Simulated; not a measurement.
Input of the run:

```
crystal:
  lattice:
    - [4.9417342016, 0.0, 0.0]
    - [-2.4708671008, 4.2796673573, 0.0]
    - [0.0, 0.0, 2.184735882]
  atoms:
    - { symbol: Mn, position: [0.5, 0.0, 0.0], spin: -0.14 }
    - { symbol: Mn, position: [0.0, 0.5, 0.0], spin: -0.14 }
    - { symbol: Mn, position: [0.5, 0.5, 0.0], spin: -0.14 }
    - { symbol: Fe, position: [0.0, 0.0, 0.0], spin: 2.15 }
basis:
  ecutwfc: 420
kpoints:
  mp_grid: { grid: [12, 12, 20] }
  band_path:
    path:
      - [[0.0, 0.0, 0.0], [0.5, 0.0, 0.0], [0.33333333, 0.33333333, 0.0], [0.0, 0.0, 0.0], [0.0, 0.0, 0.5], [0.5, 0.0, 0.5], [0.33333333, 0.33333333, 0.5], [0.0, 0.0, 0.5]]
      - [[0.5, 0.0, 0.5], [0.5, 0.0, 0.0]]
      - [[0.33333333, 0.33333333, 0.5], [0.33333333, 0.33333333, 0.0]]
    npoints: 14
hamiltonian:
  xc: pbe
scf:
  occupations: { method: gaussian, width: 0.1 }
  n_extra_bands: 10
output:
  forces: true
  stress: true
  eigenvalues: true
  populations: true
  dos: { projected: true, de: 0.02, nscf_kmesh: { grid: [15, 15, 24] } }
  bader: true
  write_density: true
  write_potential: true
  elf: true
  volumetric_format: npy
magnetization:
  spin_polarized: true
checkpoint:
  read: start.run
  write: ck
  compress: false
  write_wavefunctions: false
  write_every: 100000
```

Command:
```bash
dft run input.yaml --threads 1 --pin off --max-ram 2560MiB --backend cpu --events-out ev --progress --plain --runs-dir out
```

Predict the main features of the band structure and density of states. The path is Γ–M–K–Γ–A–L–H–A|L–M|H–K.

A metal: bands cross the Fermi level along this path. The density of states at the Fermi level is about 5.7 per eV and cell (mean within 0.25 eV), or 1.4 per atom. By projected weight, the states within 0.3 eV of the Fermi level are Mn 3d (80 %) and Fe 3d (20 %). At the Fermi level spin up gives about 2.4 and spin down about 3.3 states per eV, a polarisation (up − down)/(up + down) of about −0.2.

The structure is an invented one, so it need not be a known or stable phase.

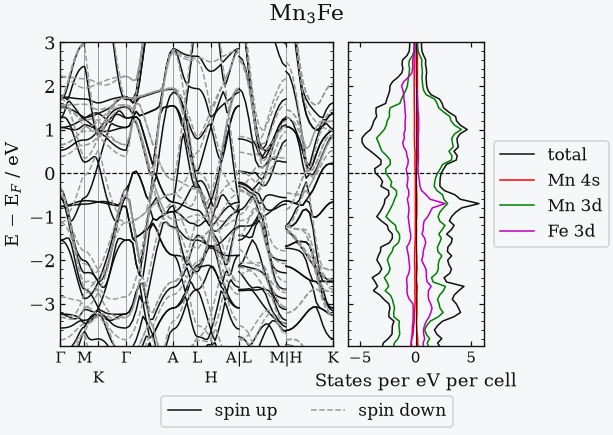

Band structure and density of states. Energies are counted from the Fermi level. The partial curves are projected on Löwdin-orthogonalised atomic shells. Spin-down states are drawn negative.

The run behind this (4 atoms in its input, 2 SCF iterations) took 65 s of wall time on one thread of Intel Xeon 6975P-C (Granite Rapids), with a peak memory of 0.84 GiB. The host was shared, so the time is rough. The program was a development build.
